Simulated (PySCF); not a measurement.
## Run report: C₅H₈FGe, EPR calculation

C₅H₈FGe, multiplicity 2, SMILES FCC1=[C][CH2][GeH2][CH2]1, computed with UKS B3LYP, def2-TZVP-core on Ge, pcH-1 on C F H, non-relativistic, mean-field spin-orbit, GIAO (PySCF 2.14.0).

It belongs to a series of runs on one base structure; here: H removed from sp2 C.

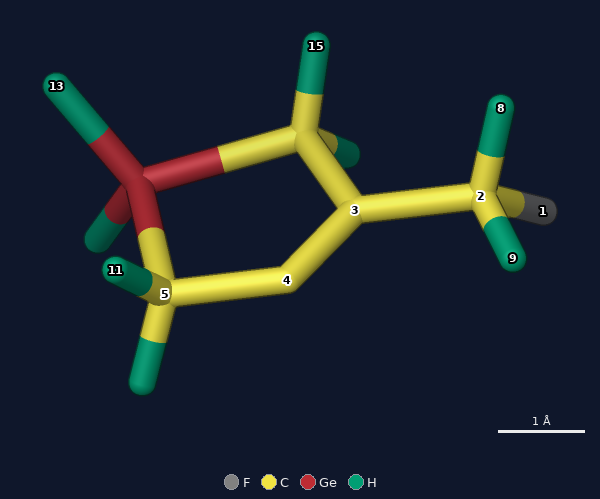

*The input geometry (stick view, seen at a tilt; atoms are numbered from 1 in the order of the input). Sticks mark near contacts.*

### Input
```
{"job": {"kind": "epr", "basis": "pcH-1"}, "charge": 0, "multiplicity": 2}
F      2.889782     0.459434    -0.669999
C      2.216180    -0.578260    -0.056667
C      0.738028    -0.345779    -0.085075
C     -0.154795    -1.175453    -0.553226
C     -1.592670    -1.000973    -0.570026
Ge    -1.730673     0.862103     0.247024
C      0.240329     0.982288     0.489810
H      2.592405    -0.615044     0.974134
H      2.487790    -1.493513    -0.590608
H     -2.000176    -1.034906    -1.579939
H     -2.105642    -1.750649     0.032786
H     -2.314362     1.903086    -0.678247
H     -2.515279     0.915250     1.538090
H      0.698198     1.809707    -0.053754
H      0.546469     1.070699     1.533787
```

The first line tells a small driver script what to run in PySCF; the rest is the geometry in Å.

Machine: 1 CPU thread, shared host.

Run as:
```bash
OMP_NUM_THREADS=1 python <driver script> task.json out
```

### Log
```
UKS, coarse grid
  cycle   1  E = -2372.04036752  |g| = 1.38e+00
  cycle   2  E = -2371.94080650  |g| = 1.05e+00
  cycle   3  E = -2372.13100975  |g| = 3.97e-01
  cycle   4  E = -2372.17023134  |g| = 5.39e-02
  cycle   5  E = -2372.17107702  |g| = 1.86e-02
  cycle   6  E = -2372.17119158  |g| = 4.39e-03
  cycle   7  E = -2372.17120984  |g| = 3.04e-03
  cycle   8  E = -2372.17121793  |g| = 1.38e-03
  cycle   9  E = -2372.17122118  |g| = 8.73e-04
UKS, final grid
  cycle   1  E = -2372.17115523  |g| = 1.19e-03
  cycle   2  E = -2372.17115407  |g| = 2.07e-03
  cycle   3  E = -2372.17115612  |g| = 2.44e-04
  cycle   4  E = -2372.17115617  |g| = 1.46e-04
  cycle   5  E = -2372.17115623  |g| = 5.99e-05
  cycle   6  E = -2372.17115624  |g| = 2.41e-05
E = -2372.17115624 Eh   <S^2> = 0.7583 (exact 0.7500)
g shifts (ppm)      1          2          3
  rmc          -163       -163       -163
  gc              1         12         29
  oz_so       -3439       -117       2200
  total       -3602       -268       2066
hyperfine (MHz)  atom isotope    a_iso     a_fc   dipolar eigenvalues
    0   19F     -12.61     -12.58     -9.29     -0.35      9.64
    1   13C      33.62      33.61     -2.55     -2.42      4.97
    2   13C      35.73      35.75    -18.37      0.62     17.75
    3   13C     325.41     325.58    -74.71    -55.62    130.32
    4   13C      23.59      23.59     -6.66     -5.52     12.18
    5  73Ge     -46.07     -46.58    -10.17      4.99      5.18
    6   13C      47.90      48.11     -6.05     -5.22     11.27
    7    1H      -4.18      -4.18     -2.04     -1.91      3.95
    8    1H      -2.74      -2.74     -4.82     -2.77      7.59
    9    1H      20.93      20.93     -6.48     -4.92     11.40
   10    1H      18.03      18.03     -6.47     -4.75     11.22
   11    1H      14.65      14.63     -2.01     -0.40      2.41
   12    1H      15.43      15.41     -2.01     -0.38      2.40
   13    1H      -7.81      -7.77     -3.40     -1.04      4.45
   14    1H      -7.10      -7.07     -3.41     -1.07      4.48
```

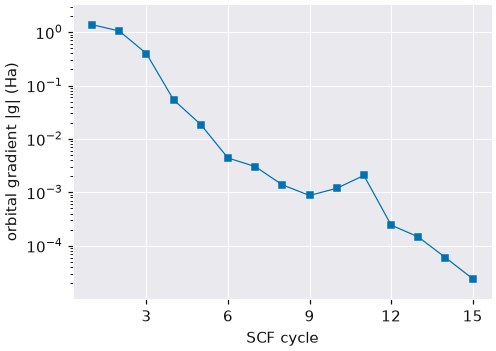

*Convergence of the self-consistent field: orbital gradient |g| against the SCF cycle.*

All cycles printed in the log are drawn one after another.

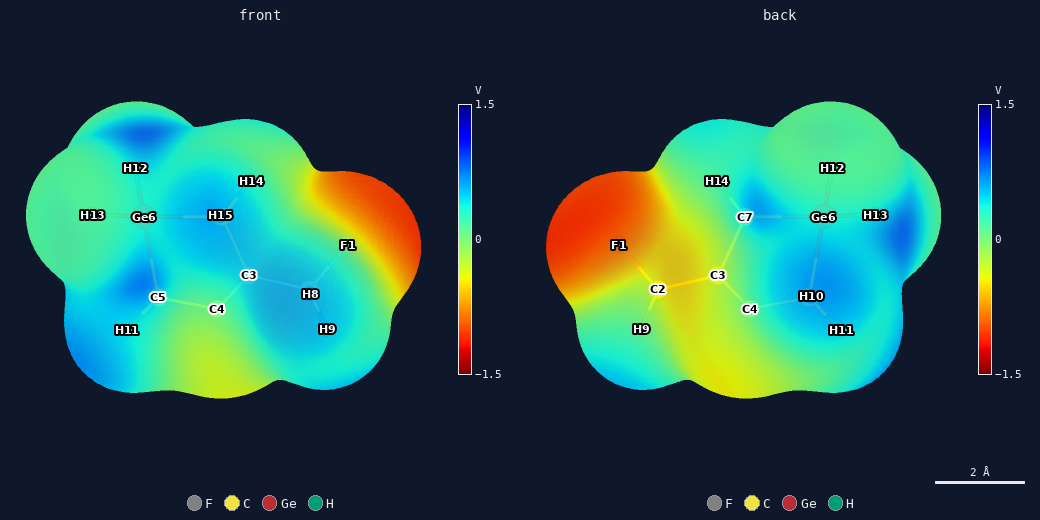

*The molecular electrostatic potential painted on the density surface at 0.001 e/bohr³, seen at a tilt and from behind; the colour scale runs from red (negative) to blue (positive).*

A positive charge is drawn to the negative regions and a negative charge to the positive ones.

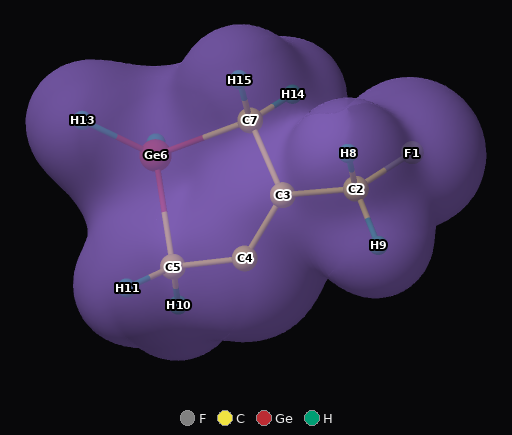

*Isosurface of the electron density at 0.05 e/Å³ (purple), seen at a tilt.*

At this value the surface is in one piece. On the grid the lowest density along these lines, outside the cores, is 2.4 e/Å³ (C–C, 1.31 Å), 1.6 e/Å³ (C–F, 1.38 Å), 0.84 e/Å³ (C–Ge, 1.99 Å) and 1.9 e/Å³ (C–H, 1.09 Å).

### Key numbers

- outcome: converged
- total energy: −2372.171156 hartree
- ⟨S²⟩: 0.758
- isotropic g: 2.0017
- wall time: 3.9 min
- peak memory: 1.3 GiB

Hardware used: one thread of Arm Neoverse V2. The machine was shared with other jobs.
